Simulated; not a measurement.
# Calculations on C2H7Al

**1. Relaxation**

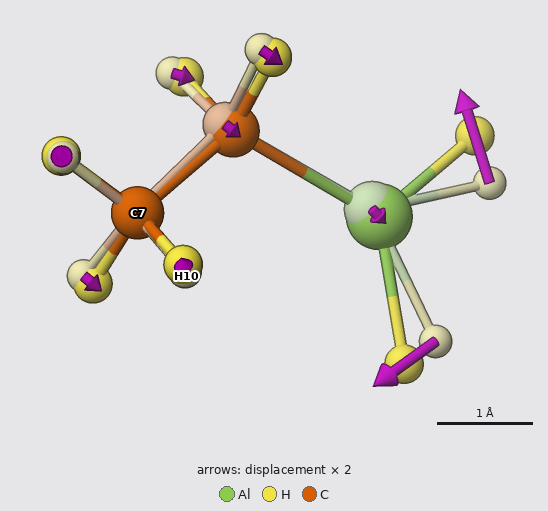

This is a relaxation of C2H7Al. The starting structure is drawn faded, the final one solid; purple arrows show the displacements, 2 times their true length. The two geometries are superimposed by the best rigid fit.

The picture is a ball-and-stick view, seen at a tilt.

The run was meant to prepare an end point of a later path (reaction) calculation, from a guessed geometry; whether the relaxed structure still is that end point isn't judged here.

The calculation used RHF/def2-SVP. (no spin polarisation; force threshold 0.03 eV/Å; at most 50 steps)

Atoms of which element are displaced furthest, and by how much?

Answer. Hydrogen: up to 0.52 Å, against 0.12 Å for aluminium.

What did the optimiser do to the structure, and how much energy did it gain?

Answer. An H atom moves most after the best rigid fit: 0.52 Å. By element the largest moves are H 0.52 Å, Al 0.12 Å, C 0.11 Å. Some distances before and after: Al–H 1.544 → 1.585 Å, Al–C 1.967 → 1.976 Å. Bond angles that change, for instance: H–Al–H 78.1° → 119.0°, H–Al–C 142.0° → 119.2°, H–Al–C 139.9° → 121.8°. After 6 geometry steps the energy has fallen by 1.035 eV. The largest force component goes from 2.1 to 0.025 eV/Å.

Limits of the set-up: Hartree-Fock leaves out electron correlation.

**2. Relaxation**

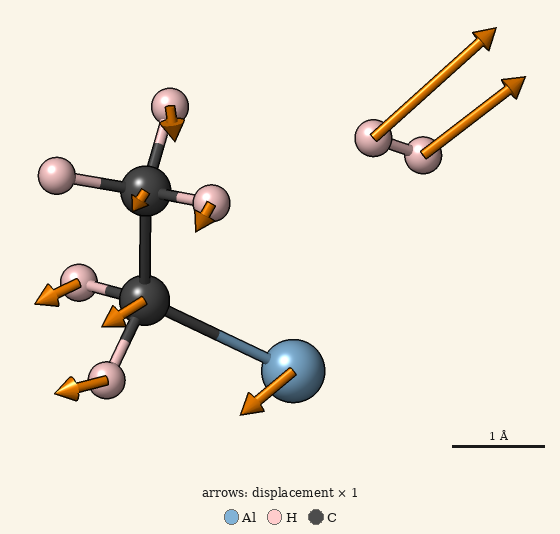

This is a relaxation of C2H7Al. The starting structure is drawn; orange arrows show the displacements, at their true length. The two geometries are superimposed by the best rigid fit.

A ball-and-stick model, seen at a tilt.

The run was meant to prepare an end point of a later path (reaction) calculation, from a guessed geometry; whether the relaxed structure still is that end point isn't judged here.

Level of theory: RHF/def2-SVP.

The input:
```yaml
crystal:
  periodic: [false, false, false]
  atoms:
    - { symbol: Al, position_ang: [-1.126635, 0.362545, 0.956637] }
    - { symbol: H, position_ang: [1.494992, -0.079118, 0.196781] }
    - { symbol: H, position_ang: [1.206258, -0.089006, -0.452845] }
    - { symbol: C, position_ang: [-1.852377, -0.029075, -0.885448] }
    - { symbol: H, position_ang: [-2.275828, -1.044091, -0.822083] }
    - { symbol: H, position_ang: [-2.736239, 0.629496, -0.934021] }
    - { symbol: C, position_ang: [-1.056415, 0.106208, -2.189807] }
    - { symbol: H, position_ang: [-1.684586, -0.037957, -3.072574] }
    - { symbol: H, position_ang: [-0.594102, 1.092239, -2.285824] }
    - { symbol: H, position_ang: [-0.254668, -0.632841, -2.249415] }
basis:
  gaussian: { orbitals: def2-SVP }
hamiltonian:
  xc: hf
relax:
  f_tol: 0.03
  max_steps: 50
```

Run as
```bash
dft run input.yaml --threads 1 --pin off --max-ram 2048MiB --backend cpu --events-out ev --progress --plain --runs-dir out
```

Atoms of which element are displaced furthest, and by how much?

Answer. Hydrogen: up to 1.84 Å, against 0.78 Å for aluminium.

What happened in the run?

Answer. The energy falls by 0.166 eV in 12 geometry steps. Largest force component: 1.5 eV/Å at the start, 0.017 eV/Å at the end. H3 moves most after the best rigid fit: 1.84 Å. By element the largest moves are H 1.84 Å, Al 0.78 Å, C 0.58 Å. Some distances before and after: H2–H3 0.711 → 0.747 Å, Al1–C4 2.018 → 2.013 Å. Bond angles that change, for instance: Al1–C4–C7 124.9° → 117.4°, Al1–C4–H6 102.3° → 107.4°, Al1–C4–H5 105.3° → 107.4°. The run took 11 s on 1 thread of Arm Neoverse V2 (shared host), peak memory 0.13 GiB.

Limits of the set-up: the start holds two separate molecules, 2.4 Å apart at their closest, whose relative position is a soft coordinate and is computed without a dispersion correction; Hartree-Fock leaves out electron correlation.

**3. Path**

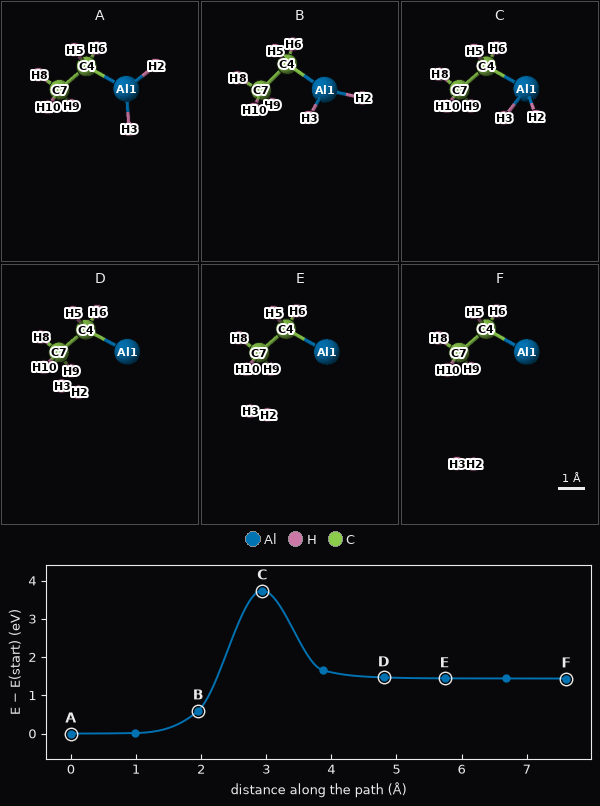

A nudged-elastic-band calculation for C₂H₇Al. Images are numbered from 0 (start) to 8 (end). Frames A to F are images 0, 2, 3, 5, 6, 8. A ball-and-stick model, seen at a tilt.

Level of theory: RHF/def2-SVP. Settings: 7 movable images; climbing image; force threshold 0.05 eV/Å; iteration limit 60; starting path through a guess of the saddle point.

**Describe the mechanism and the energy profile.**

The energy climbs by 3.74 eV to image 3 and then falls by 2.30 eV, so the end point sits at +1.44 eV. Breaking: Al1–H2 (1.58 → 1.59 at the top → 4.88 Å), Al1–H3 (1.58 → 1.80 at the top → 5.12 Å). Forming: H2–H3 (2.73 → 1.25 at the top → 0.75 Å). The band converged in 23 iterations, with a climbing image at the top. At the top, the vibrational analysis gives one imaginary mode (1816i cm⁻¹), as a transition state must have.

Limits of the set-up: Hartree-Fock leaves out electron correlation.
